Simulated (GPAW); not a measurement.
# Settings that the conductance of H2 in line between two K chains needs, part 4 of 4

Aim: the cheapest settings that leave the conductance of H2 in line between two K chains unchanged.

GPAW 26.7.0; GPAW LCAO, PAW setups; Landauer transmission from Green's functions with principal layers (ASE), zero bias.

So far, conductance (G₀): step 2 (base settings) 0.438; step 13 (SCF mesh 1×1×1) 0.442; step 14 (SCF mesh 1×1×6) 0.438; step 16 (8 atoms, SCF mesh 1×1×3) 0.435; step 17 (10 atoms, SCF mesh 1×1×3) 0.436.

## Step 18: Varying the lead periods between scatterer and principal layer, 16 atoms: buffer = 4

System of this step: H2 in line between two K chains. The cell holds 16 atoms: 14 K and 2 H. Its edges and angles: a = 9.000 Å, b = 9.000 Å, c = 58.522 Å, α = 90.0°, β = 90.0°, γ = 90.0°. Regions: left lead, 7 atoms (7 K); channel, 2 atoms (2 H); right lead, 7 atoms (7 K). Vacuum lies along a and b. The structure is stacked along c, and the current runs across the ab planes.

The input, run.py:

```python
import json
import numpy as np
from ase import Atoms
from ase.transport.calculators import TransportCalculator
from gpaw import GPAW, FermiDirac
from gpaw.lcao.tools import get_lcao_hamiltonian
from scipy.linalg import eigh

# The junction with lead layers at both ends, along the third cell vector
device = Atoms(
    ['K', 'K', 'K', 'K', 'K', 'K', 'K', 'H', 'H', 'K', 'K', 'K', 'K', 'K', 'K', 'K'],
    positions=[
        [4.50000, 4.50000, 2.05000],
        [4.50000, 4.50000, 6.15000],
        [4.50000, 4.50000, 10.25000],
        [4.50000, 4.50000, 14.35000],
        [4.50000, 4.50000, 18.45000],
        [4.50000, 4.50000, 22.55000],
        [4.50000, 4.50000, 26.65000],
        [4.50000, 4.50000, 28.83580],
        [4.50000, 4.50000, 29.68580],
        [4.50000, 4.50000, 31.87160],
        [4.50000, 4.50000, 35.97160],
        [4.50000, 4.50000, 40.07160],
        [4.50000, 4.50000, 44.17160],
        [4.50000, 4.50000, 48.27160],
        [4.50000, 4.50000, 52.37160],
        [4.50000, 4.50000, 56.47160]],
    cell=[[9.0, 0.0, 0.0], [0.0, 9.0, 0.0], [0.0, 0.0, 58.5216]],
    pbc=True)

# One principal layer of the lead: the first 3 atoms of the device
lead = Atoms(
    ['K', 'K', 'K'],
    positions=[
        [4.50000, 4.50000, 2.05000],
        [4.50000, 4.50000, 6.15000],
        [4.50000, 4.50000, 10.25000]],
    cell=[[9.0, 0.0, 0.0], [0.0, 9.0, 0.0], [0.0, 0.0, 12.3]],
    pbc=True)

settings = dict(mode='lcao', basis='szp(dzp)', xc='LDA', h=0.2,
                occupations=FermiDirac(0.1), maxiter=250,
                mixer=dict(beta=0.1, nmaxold=8, weight=100.0),
                convergence=dict(density=0.0001))
energies = np.arange(-2, 2 + 1e-9, 0.05)
eta = 0.0001
n1, n2 = 1, 1
# k and -k transmit alike, so half of the mesh across the current serves
mesh = [(i, j) for i in range(n1) for j in range(n2) if (i, j) <= (-i % n1, -j % n2)]
weights = np.array([1 if (i, j) == (-i % n1, -j % n2) else 2 for i, j in mesh]) / (n1 * n2)

# [... helper functions left out ...]
fermi_lead = ground_state(lead, (1, 1, 9), 'lead.txt')
fermi_device = ground_state(device, (1, 1, 2), 'device.txt')
# [... loop over the mesh left out, but for ...]
        # Shift the lead onto the potential of the device's first layer
        shift = ((H[:, 0, 0] - H0[:, 0, 0]) / S0[0, 0]).real.mean()
# [...]
kT = 8.617333e-5 * 500
bias = [0.1, 0.2, 0.5, 1.0, 1.5, 2.0]
# [... integrals and printing left out ...]
```

On the command line:

```console
$ OMP_NUM_THREADS=1 OPENBLAS_NUM_THREADS=2 python run.py
```

The log of the run:

```text
basis functions: device 162, principal layer 33
Fermi level: lead -1.8850 eV, device -1.8357 eV; lead shifted by 0.0000 eV
largest coupling past the next layer 3.39e-07 eV, largest misfit of the first layer 0.004 eV
  E-E_F (eV)   T (one spin)  [channel counts left out]
    -2.000    3.6101e-14
    -1.950    3.3963e-14
    -1.900    3.1895e-14
[...]
1.950    1.9751e+00
     2.000    1.9571e+00
conductance at 500 K: 0.4364 G0 a cell; thermopower 12.74 uV/K
current from the zero-bias T(E) at 0.1 V: 3.3747 uA
current from the zero-bias T(E) at 0.2 V: 6.7111 uA
current from the zero-bias T(E) at 0.5 V: 16.212 uA
current from the zero-bias T(E) at 1.0 V: 29.83 uA
current from the zero-bias T(E) at 1.5 V: 37.171 uA
current from the zero-bias T(E) at 2.0 V: 41.103 uA
```

It took 4.3 min on 2 threads of Intel Xeon Platinum 8259CL at 2.50GHz (Skylake/Cascade Lake), shared host; peak memory 1.8 GiB.

One spin. Table of transmission, zone mean by energy, zero at the Fermi level:

```csv
energy (eV),"transmission, zone mean"
-2.0000,0
-1.7500,0
-1.5000,0
-1.2500,0
-1.0000,0
-0.7500,0
-0.5000,0.411
-0.2500,0.475
-0.1500,0.487
0.0000,0.444
0.2500,0.300
0.5000,0.236
0.7500,0.209
1.0000,0.193
1.2500,0.185
1.5000,0.199
1.7500,1.82
2.0000,1.96
```

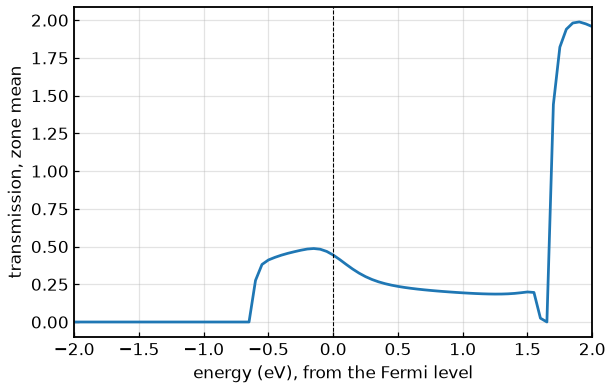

Transmission, zone mean against energy.

The conductance, 0.436 G₀, lies 0.3 % below that of the base run. Couplings past the next layer reach 3.4e-7 eV, small enough to drop; the matrix elements of the cell's first layer differ from the bulk lead's by up to 0.0039 eV. That layer keeps its own values in the calculation, and only beyond it is the lead taken as perfect.

## Step 19: Lead periods between scatterer and principal layer, 20 atoms: buffer = 6

System of this step: H2 in line between two K chains. The cell holds 20 atoms: 18 K and 2 H. Its edges and angles: a = 9.000 Å, b = 9.000 Å, c = 74.922 Å, α = 90.0°, β = 90.0°, γ = 90.0°. Regions: left lead, 9 atoms (9 K); channel, 2 atoms (2 H); right lead, 9 atoms (9 K). Vacuum lies along a and b. The structure is stacked along c, and the current runs across the ab planes.

Edit run.py of step 18 so:

```diff
@@ -10,3 +10,3 @@
 device = Atoms(
-    ['K', 'K', 'K', 'K', 'K', 'K', 'K', 'H', 'H', 'K', 'K', 'K', 'K', 'K', 'K', 'K'],
+    ['K', 'K', 'K', 'K', 'K', 'K', 'K', 'K', 'K', 'H', 'H', 'K', 'K', 'K', 'K', 'K', 'K', 'K', 'K', 'K'],
     positions=[
@@ -19,6 +19,6 @@
         [4.50000, 4.50000, 26.65000],
-        [4.50000, 4.50000, 28.83580],
-        [4.50000, 4.50000, 29.68580],
-        [4.50000, 4.50000, 31.87160],
-        [4.50000, 4.50000, 35.97160],
+        [4.50000, 4.50000, 30.75000],
+        [4.50000, 4.50000, 34.85000],
+        [4.50000, 4.50000, 37.03580],
+        [4.50000, 4.50000, 37.88580],
         [4.50000, 4.50000, 40.07160],
@@ -27,4 +27,8 @@
         [4.50000, 4.50000, 52.37160],
-        [4.50000, 4.50000, 56.47160]],
-    cell=[[9.0, 0.0, 0.0], [0.0, 9.0, 0.0], [0.0, 0.0, 58.5216]],
+        [4.50000, 4.50000, 56.47160],
+        [4.50000, 4.50000, 60.57160],
+        [4.50000, 4.50000, 64.67160],
+        [4.50000, 4.50000, 68.77160],
+        [4.50000, 4.50000, 72.87160]],
+    cell=[[9.0, 0.0, 0.0], [0.0, 9.0, 0.0], [0.0, 0.0, 74.9216]],
     pbc=True)
```

The log of the run:

```text
basis functions: device 206, principal layer 33
Fermi level: lead -1.8850 eV, device -1.8464 eV; lead shifted by -0.0001 eV
largest coupling past the next layer 3.39e-07 eV, largest misfit of the first layer 0.001 eV
  E-E_F (eV)   T (one spin)  [channel counts left out]
    -2.000    1.7307e-16
    -1.950    1.5876e-16
    -1.900    1.4527e-16
[...]
1.950    1.9729e+00
     2.000    1.9544e+00
conductance at 500 K: 0.43598 G0 a cell; thermopower 12.65 uV/K
current from the zero-bias T(E) at 0.1 V: 3.3713 uA
current from the zero-bias T(E) at 0.2 V: 6.7043 uA
current from the zero-bias T(E) at 0.5 V: 16.197 uA
current from the zero-bias T(E) at 1.0 V: 29.796 uA
current from the zero-bias T(E) at 1.5 V: 37.134 uA
current from the zero-bias T(E) at 2.0 V: 41.061 uA
```

It took 7.5 min on 2 threads; peak memory 2.2 GiB.

The conductance, 0.436 G₀, lies 0.4 % below that of the base run. Couplings past the next layer reach 3.4e-7 eV, small enough to drop; the matrix elements of the cell's first layer differ from the bulk lead's by up to 0.0013 eV. That layer keeps its own values in the calculation, and only beyond it is the lead taken as perfect.

## Step 20: Convergence in the lead periods between scatterer and principal layer

The runs and the base run on one axis.

This step: convergence of the conductance (GPAW 26.7.0).

The conductance by lead periods between scatterer and principal layer:

```csv
lead periods between scatterer and principal layer,conductance (G₀)
0.00,0.435
1.00,0.436
2.00,0.438
4.00,0.436
6.00,0.436
```

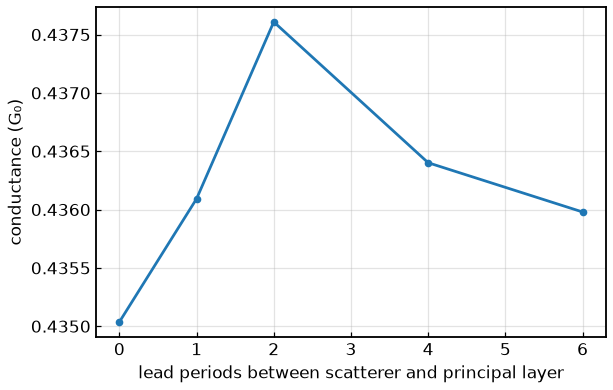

Conductance against lead periods between scatterer and principal layer.

## Step 21: Results

- conductance at the base settings: 0.438 G₀
- range over the k-points along the lead (2 to 30): 0.437 to 0.438 G₀
- range over the energy step (0.0125 to 0.2 eV): 0.431 to 0.438 G₀
- range over the k-points along the junction cell (1 to 6): 0.438 to 0.442 G₀
- range over the lead periods between scatterer and principal layer (0 to 6): 0.435 to 0.438 G₀

**Reading.** At the base settings the conductance, averaged at 500 K, is 0.438 G₀. In the k-points along the lead, no value tried moves the conductance by 3 %. In the energy step, no value tried moves the conductance by 3 %. In the k-points along the junction cell, no value tried moves the conductance by 3 %. In the lead periods between scatterer and principal layer, no value tried moves the conductance by 3 %. T is read at the junction's Fermi level after the lead is aligned to it, so the test of the lead's mesh is blind to a shift of the lead's own level. Over the ranges tried, the energy step moves it most, counted as a ratio. The geometry was built from estimated bond lengths and not relaxed, so the numbers describe this model structure. An evenly spaced straight chain is an idealisation: free chains tend to dimerise, zigzag or, where a band edge lies near the Fermi level, turn magnetic. The currents use the zero-bias T(E) throughout, which holds only while the bias is small against the distance to the nearest feature.

[Logs are printed without paths, hosts, clocks, repeated set-up lines and the standing remarks that a program may print on its own settings, such as how far it seeks lower states.]

[Hosts, paths, dates, database ids (printed as entryN), source tags and the programs' standing remarks are cut or masked in the printed files.]
